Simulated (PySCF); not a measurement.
**Run report: C₃H₅O (charge +1), geometry relaxation**

C₃H₅O, charge +1, SMILES CCC#[O+], computed with PBE0-D3(BJ)/def2-SVP geometry optimisation, gas phase (PySCF 2.14.0).

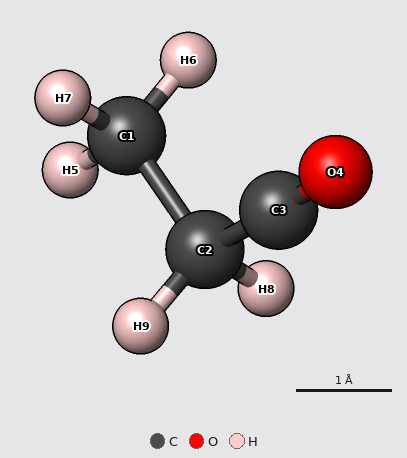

**Figure 1.** The input geometry (ball-and-stick view, seen at a tilt; atoms are numbered from 1 in the order of the input).

Input
```
{"job": {"xc": "PBE0", "basis": "def2-SVP", "d3": "d3bj", "grid": 1, "kind": "geom"}, "charge": 1, "multiplicity": 1}
C     -0.928458     0.443116     0.009361
C      0.374818    -0.378136    -0.203922
C      1.476765     0.420495     0.030675
O      2.320695     1.121269     0.234852
H     -1.771164    -0.214371    -0.187052
H     -0.980354     1.284859    -0.674953
H     -1.003433     0.805851     1.030443
H      0.409485    -0.769549    -1.232557
H      0.390726    -1.243883     0.476086
```

The first line tells a small driver script what to run in PySCF; the rest is the geometry in Å.

Machine: 1 CPU thread, shared host.

Launch command:
```bash
OMP_NUM_THREADS=1 python <driver script> task.json out
```

Log
```
step   0  E = -191.87968572  max force = 0.036073
step   1  E = -191.88226625  max force = 0.003213
step   2  E = -191.88231940  max force = 0.000809
step   3  E = -191.88232509  max force = 0.000752
step   4  E = -191.88232353  max force = 0.000788
step   5  E = -191.88232462  max force = 0.000404
optimisation converged
```

Trajectory as extended XYZ (Å, eV, eV/Å), 6 frames, from step=0 to step=5
```
9
Properties=species:S:1:pos:R:3:forces:R:3 step=0 energy=-5221.31220
C    -0.9285    0.4431    0.0094    0.2351   0.0155   0.0095
C     0.3748   -0.3781   -0.2039   -1.8549  -0.5962  -0.1875
C     1.4768    0.4205    0.0307    0.9942   0.4979   0.1442
O     2.3207    1.1213    0.2349    0.3216   0.1878   0.0618
H    -1.7712   -0.2144   -0.1870   -0.2380  -0.3222  -0.0930
H    -0.9804    1.2849   -0.6750   -0.0067   0.3062  -0.2958
H    -1.0034    0.8058    1.0304   -0.0154   0.1058   0.4053
H     0.4095   -0.7695   -1.2326    0.2866  -0.0423  -0.2127
H     0.3907   -1.2439    0.4761    0.2775  -0.1524   0.1681
9
Properties=species:S:1:pos:R:3:forces:R:3 step=1 energy=-5221.38242
C    -0.9721    0.4288   -0.0002   -0.0050   0.0871   0.0254
C     0.3470   -0.3440   -0.1935   -0.0402  -0.1652  -0.0571
C     1.5060    0.4439    0.0441    0.0266   0.1433   0.0478
O     2.3992    1.0863    0.2384    0.0623  -0.0127  -0.0059
H    -1.7894   -0.2749   -0.2099    0.0342   0.0045   0.0023
H    -1.0426    1.2720   -0.6995   -0.0222  -0.0073   0.0035
H    -1.0710    0.7896    1.0319   -0.0246  -0.0032  -0.0072
H     0.4730   -0.7265   -1.2289   -0.0169  -0.0418   0.0623
H     0.4454   -1.2071    0.4989   -0.0141  -0.0047  -0.0710
9
Properties=species:S:1:pos:R:3:forces:R:3 step=2 energy=-5221.38386
C    -0.9658    0.4471    0.0041   -0.0161  -0.0361  -0.0104
C     0.3392   -0.3524   -0.1952   -0.0068   0.0416   0.0127
C     1.5077    0.4293    0.0410    0.0335  -0.0242  -0.0063
O     2.4122    1.0575    0.2304   -0.0062  -0.0012  -0.0007
H    -1.7909   -0.2479   -0.2034    0.0020   0.0219   0.0061
H    -1.0303    1.2895   -0.6967    0.0033  -0.0068   0.0022
H    -1.0605    0.8081    1.0364    0.0028  -0.0039  -0.0052
H     0.4558   -0.7437   -1.2265   -0.0056   0.0061  -0.0073
H     0.4271   -1.2192    0.4913   -0.0068   0.0026   0.0090
9
Properties=species:S:1:pos:R:3:forces:R:3 step=3 energy=-5221.38402
C    -0.9649    0.4553    0.0053    0.0086  -0.0075  -0.0019
C     0.3347   -0.3526   -0.1943   -0.0045   0.0387   0.0114
C     1.5134    0.4162    0.0382   -0.0002  -0.0272  -0.0081
O     2.4268    1.0324    0.2239   -0.0088  -0.0014  -0.0006
H    -1.7952   -0.2330   -0.2006   -0.0061   0.0003   0.0000
H    -1.0244    1.2974   -0.6961    0.0046  -0.0005   0.0003
H    -1.0564    0.8176    1.0373    0.0043   0.0004  -0.0007
H     0.4452   -0.7459   -1.2254    0.0014   0.0006  -0.0085
H     0.4150   -1.2192    0.4932    0.0008  -0.0034   0.0081
9
Properties=species:S:1:pos:R:3:forces:R:3 step=4 energy=-5221.38398
C    -0.9555    0.4857    0.0102    0.0151   0.0183   0.0058
C     0.3177   -0.3608   -0.1934    0.0207   0.0208   0.0051
C     1.5234    0.3696    0.0277   -0.0405  -0.0195  -0.0069
O     2.4573    0.9571    0.2043   -0.0044  -0.0003   0.0004
H    -1.8073   -0.1768   -0.1892   -0.0151  -0.0182  -0.0050
H    -0.9938    1.3270   -0.6933    0.0071   0.0065  -0.0026
H    -1.0312    0.8533    1.0414    0.0066   0.0053   0.0050
H     0.4088   -0.7608   -1.2240    0.0052  -0.0060  -0.0023
H     0.3745   -1.2265    0.4978    0.0054  -0.0068   0.0006
9
Properties=species:S:1:pos:R:3:forces:R:3 step=5 energy=-5221.38401
C    -0.9548    0.4862    0.0103    0.0031   0.0107   0.0032
C     0.3174   -0.3614   -0.1935    0.0104   0.0062   0.0012
C     1.5224    0.3691    0.0275   -0.0208  -0.0097  -0.0034
O     2.4555    0.9575    0.2044   -0.0022  -0.0003   0.0002
H    -1.8075   -0.1759   -0.1889   -0.0066  -0.0085  -0.0022
H    -0.9922    1.3275   -0.6933    0.0051   0.0045  -0.0008
H    -1.0297    0.8539    1.0416    0.0049   0.0045   0.0025
H     0.4086   -0.7617   -1.2241    0.0029  -0.0039  -0.0001
H     0.3744   -1.2273    0.4976    0.0032  -0.0034  -0.0006
```

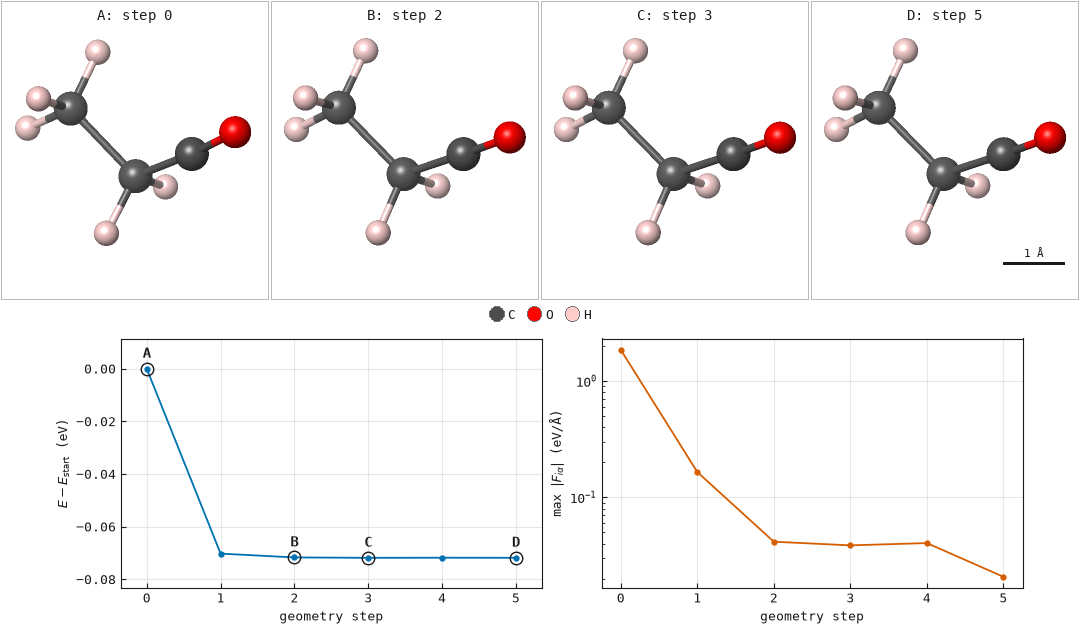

**Figure 2.** Frames of the relaxation (ball-and-stick view, seen at a tilt) above the curves, on which the letters mark them (steps are counted from 0).

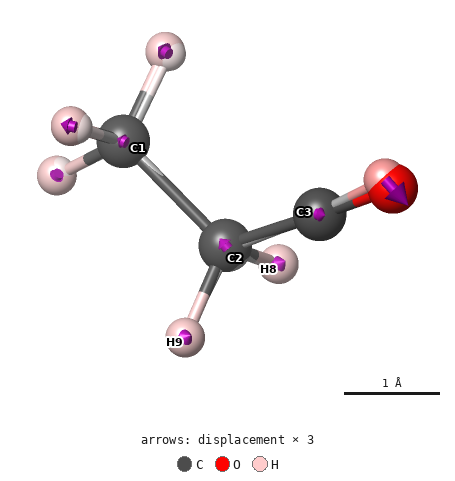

**Figure 3.** Start (faint) and end (solid) with the displacements as pink arrows, magnified 3 times (ball-and-stick view, seen at a tilt). The two geometries are laid on each other by the best rigid fit. The largest move after the best rigid fit is that of O4, 0.12 Å. By element the largest moves are O 0.12 Å, H 0.06 Å, C 0.05 Å. Among the contacts that change: C2–C3 1.381 → 1.426 Å, C1–C2 1.555 → 1.542 Å, C1–H5 1.087 → 1.098 Å, C2–H8 1.101 → 1.109 Å. Among the angles that change: C3–C2–H8 109.8° → 105.0°, C1–C2–C3 109.9° → 113.3°, C1–C2–H8 110.0° → 112.9°. Over 5 geometry steps the energy falls by 0.072 eV. The largest force component goes from 1.9 to 0.021 eV/Å. (Atoms are counted from 1 in the order of the input.)

Key numbers

| quantity | value |
| --- | --- |
| outcome | converged |
| total energy | −191.882325 hartree |
| point group | Cs |
| wall time | 9.7 s |
| peak memory | 0.58 GiB |

Hardware used: one thread of Arm Neoverse V1. The machine was shared with other jobs.
